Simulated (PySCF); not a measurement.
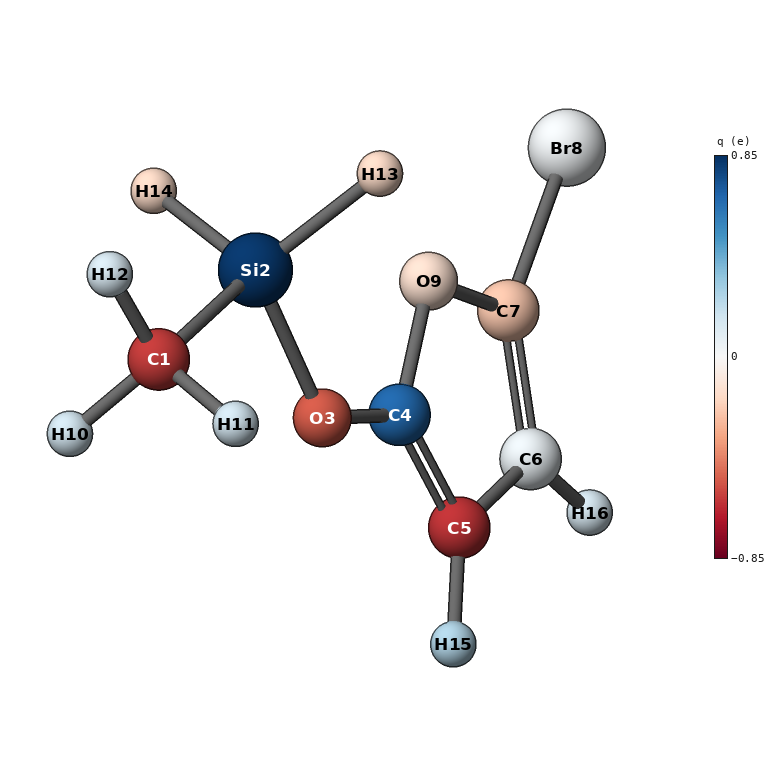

Atoms are coloured by their ESP-fitted charges. Computed geometry: GFN2-xTB optimisation. No frequency run is at hand to confirm it as a minimum. Level of theory: PBE0/pcSseg-1, gas phase (PySCF 2.14.0).

Question: Which atom carries the highest charge (most positive or least negative)?

Answer: Si2 (0.81 e).

Question: And the lowest?

Answer: C5 (−0.61 e).

List the ESP-fitted charges.

| atom | value (e) |
| --- | --- |
| C1 | −0.59 |
| Si2 | 0.81 |
| O3 | −0.51 |
| C4 | 0.66 |
| C5 | −0.61 |
| C6 | 0.06 |
| C7 | −0.23 |
| Br8 | 0.03 |
| O9 | −0.14 |
| H10 | 0.16 |
| H11 | 0.16 |
| H12 | 0.13 |
| H13 | −0.16 |
| H14 | −0.16 |
| H15 | 0.25 |
| H16 | 0.14 |

The geometry is semi-empirical. Around Br, Si such bond lengths and angles can be off by a tenth of an ångström or more and by several degrees, and values that hang on the shape move with them.

Timing: the PBE0/pcSseg-1 NMR shielding run behind this (16 atoms in its input) took 50 s of wall time on one thread of Arm Neoverse V1, with a peak memory of 1.1 GiB. The host was shared with other jobs, which can slow a run.
